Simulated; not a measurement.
# Gaps and forces of glassy 69GeO2-31ZnO (mol %) (78 atoms) up the ladder of functionals, part 4 of 4

Aim: see how levels and forces of glassy 69GeO2-31ZnO (mol %) (78 atoms) change from semilocal to hybrid functionals, and at what cost.

Kohn-Sham DFT, PBE, PAW (set soft_2), plane waves.

The cell: 20 Ge, 9 Zn and 49 O. The quench rate of 20 K/ps far exceeds what a furnace or splat quench reaches. The starting topology of bonds comes from the classical model. The Brillouin zone is sampled at Γ only, in a cell whose shortest periodic width is 10 Å.

So far, gap on the k-mesh (eV): step 11 (the reference in detail) 1.41.

### Step 12. Local order

Bonds and neighbours are counted at the geometry of the runs.

Density 4.09 g/cm³, 14.71 Å³ an atom.

g(r), total and by pair (bins of 0.2 Å):

| r (Å) | total | O-O | O-Ge | O-Zn | Ge-Ge | Ge-Zn | Zn-Zn |
| --- | --- | --- | --- | --- | --- | --- | --- |
| 1.60 | 0.96 | 0.00 | 3.00 | 0.00 | 0.00 | 0.00 | 0.00 |
| 1.80 | 3.20 | 0.00 | 9.42 | 1.18 | 0.00 | 0.00 | 0.00 |
| 2.00 | 1.02 | 0.00 | 0.13 | 6.74 | 0.00 | 0.00 | 0.00 |
| 2.20 | 0.16 | 0.00 | 0.00 | 1.08 | 0.00 | 0.00 | 0.00 |
| 2.40 | 0.13 | 0.13 | 0.16 | 0.17 | 0.00 | 0.00 | 0.00 |
| 2.60 | 0.76 | 1.86 | 0.07 | 0.00 | 0.00 | 0.00 | 0.00 |
| 2.80 | 1.63 | 3.70 | 0.24 | 0.13 | 0.00 | 0.32 | 4.19 |
| 3.00 | 0.87 | 1.61 | 0.10 | 0.11 | 0.51 | 1.35 | 5.18 |
| 3.20 | 0.90 | 0.75 | 0.22 | 0.93 | 2.85 | 3.43 | 1.16 |
| 3.40 | 0.98 | 0.76 | 0.64 | 0.63 | 2.76 | 2.89 | 1.93 |
| 3.60 | 0.66 | 0.55 | 0.65 | 0.72 | 0.90 | 0.99 | 0.91 |
| 3.80 | 0.93 | 0.71 | 1.25 | 1.22 | 0.47 | 0.53 | 0.79 |
| 4.00 | 0.92 | 0.62 | 1.21 | 1.62 | 0.71 | 0.00 | 0.00 |
| 4.20 | 1.17 | 0.71 | 1.89 | 1.48 | 0.39 | 0.72 | 0.00 |
| 4.40 | 1.13 | 0.73 | 1.81 | 1.08 | 0.70 | 1.04 | 0.00 |
| 4.60 | 1.17 | 0.85 | 1.43 | 1.81 | 1.29 | 0.47 | 0.00 |
| 4.80 | 0.96 | 1.02 | 0.85 | 0.94 | 0.99 | 1.08 | 1.46 |
| 5.00 | 0.95 | 1.10 | 0.88 | 0.75 | 0.73 | 1.01 | 1.35 |

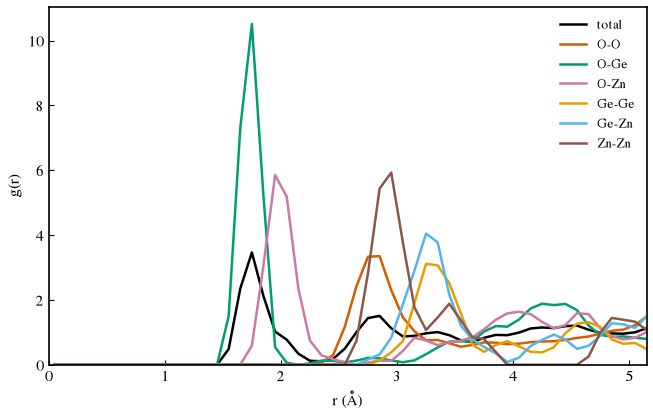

Pair distribution functions, lightly smoothed.

Bonds by pair of elements; cutoffs follow the first minimum of g(r), held within bounds set by covalent radii, and pairs that aren't listed don't count as bonded:

```csv
pair A-B,cutoff (Å),bonds,mean length (Å),spread (Å),shortest (Å),B about A,A about B
O-Ge,2.12,81,1.74,0.049,1.64,1.65,4.05
O-Zn,2.43,35,2.02,0.095,1.88,0.714,3.89
```

How many atoms have how many bonded neighbours:

```csv
element,mean,2,3,4,5
Ge,4.05,0,0,19,1
O,2.37,33,14,2,0
Zn,3.89,0,2,6,1
```

Oxygen atoms by the number of network formers (Si, P, Ge, B, Al, As, Ga) bound to them:

```
network formers bound to O  O atoms  per cent
                         0        0         0
                         1       17      34.7
                         2       32      65.3
```

Network units: each former by its oxygen neighbours and how many of them bridge to another former:

| former | O neighbours | bridging O | atoms |
| --- | --- | --- | --- |
| Ge | 4 | 2 | 3 |
| Ge | 4 | 3 | 10 |
| Ge | 4 | 4 | 6 |
| Ge | 5 | 4 | 1 |

Rings of the network by King's shortest-path rule, up to 12 atoms, one path for each pair of neighbours; H, halogens, alkali and alkaline-earth atoms are left out, and the last column divides by all other atoms, bonded or not:

| ring size (atoms) | rings | per network atom |
| --- | --- | --- |
| 4 | 6 | 0.077 |
| 6 | 10 | 0.128 |
| 8 | 16 | 0.205 |
| 10 | 27 | 0.346 |
| 12 | 21 | 0.269 |

First main peaks of g(r), for some of the pairs, lie near 2.8 Å (O-O), 1.7 Å (O-Ge), 2.0 Å (O-Zn), 3.3 Å (Ge-Ge), 3.3 Å (Ge-Zn) and 2.9 Å (Zn-Zn). With the cutoffs above, 95 % of Ge atoms have 4, 67 % of O atoms have 2 and 67 % of Zn atoms have 4 bonded neighbours. Counting bonds to Ge alone, not to Zn, 65 % of the oxygens join two of these atoms and 35 % one. The commonest Ge unit has 4 oxygens, 3 of them shared with other formers (10 of 20 atoms). Rings of 10 atoms are the most common (34 % of those counted); sizes run from 4 to 12, where the search stops.

Local excerpt of 10 atoms (numbers count through the whole input) about O62, which has 4 bonded neighbours where the commonest count for O is 2; x, y, z are measured from there.

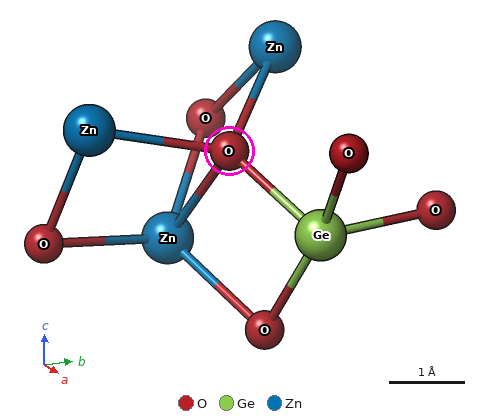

The atoms of the table, within 2.9 Å (arrows a, b, c point along x, y, z); some may hide others; the central atom is ringed.

```
atom      x      y      z  distance (Å)  bonds  Löwdin charge (e)     Fx     Fy  Fz (eV/Å)
 O62   0.00   0.00   0.00          0.00      4              -1.00  -0.51  -0.14       0.60
 Ge5   1.42   0.75  -0.84          1.81      5               1.56   1.44   1.32       0.60
Zn27  -0.26  -1.93   0.38          1.99      4               1.49   0.72  -0.83      -0.02
Zn26  -1.34   1.19   0.97          2.04      4               1.49  -0.49   1.14      -0.55
Zn25  -1.47  -0.23  -1.61          2.19      5               1.50  -0.38   0.23      -0.37
 O69   0.38   0.42  -2.42          2.49      3              -0.81  -0.82   0.39       0.52
 O49   2.55   0.65   0.63          2.70      2              -0.80  -1.00  -0.63       0.17
 O39  -1.04  -2.21  -1.39          2.81      3              -0.99  -1.12   0.71       1.36
 O32   1.22   2.51  -0.70          2.87      2              -0.79  -0.03  -0.08      -0.39
 O38  -2.78   0.83  -0.40          2.93      3              -0.96   0.78  -0.35       0.06
```

The column of bonds counts only the pairs O-Ge within 2.12 Å, O-Zn within 2.43 Å; other neighbours, such as metal atoms beside each other in a compound, aren't counted, and periodic images can show an atom twice.

### Step 13. Outcome

| Item | Value |
| --- | --- |
| free energy per atom | -1840.5108 eV/atom |
| pressure | 6.927 GPa |
| r.m.s. force component | 1.139 eV/Å |
| gap (highest filled to lowest empty level) | 1.406 eV |
| wall time of the 8 DFT runs | 17 min |

**Reading.** In order of size, the gap is 1.30 eV (LDA), 1.36 eV (PBEsol), 1.41 eV (PBE), 1.92 eV (r2SCAN), 3.12 eV (HSE06), 3.37 eV (B3LYP) and 3.87 eV (PBE0). Among the changes of functional, dispersion, potentials or spin set against this reference, functional HSE06 moves the forces most, by 207 meV/Å r.m.s. (18 %). The gap changes by +1.71 eV with HSE06.

Between filled and empty levels lie 1.41 eV (at Γ alone); a semilocal functional tends to put such gaps too low. In a disordered cell it changes from sample to sample, and tail or defect levels can set it. With the cutoffs above, 95 % of Ge atoms have 4, 67 % of O atoms have 2 and 67 % of Zn atoms have 4 bonded neighbours.

Caveats: The force components of 1.1 eV/Å r.m.s. reflect the temperature of the frame as well as the gap between the generating potential and DFT. The pressure of 6.9 GPa is that of one thermal frame, in which the classical model's bond lengths enter as well as the volume, without the kinetic term.

Wall times in the study that this comes from, which may hold more runs than are used here (SCF and DOS, Zn9Ge20O49, 78 atoms, k-mesh 1×1×1), all on 4 threads of Intel Xeon 6975P-C (Granite Rapids), shared host:

| level | cutoff | runs | wall time |
| --- | --- | --- | --- |
| PBE | 420 eV | 2 | 18 to 22 s each |
| HSE06 | 420 eV | 1 | 5.7 min |
| r2SCAN | 500 eV | 1 | 39 s |
| LDA | 420 eV | 1 | 17 s |
| PBE0 | 420 eV | 1 | 5.4 min |
| PBEsol | 420 eV | 1 | 18 s |
| B3LYP | 420 eV | 1 | 4.4 min |

[Logs are printed without paths, hosts, clocks, repeated set-up lines and the standing remarks that a program may print on its own settings, such as how far it seeks lower states.]

[Hosts, paths, dates, database ids (printed as entryN), source tags and the programs' standing remarks are cut or masked in the printed files.]
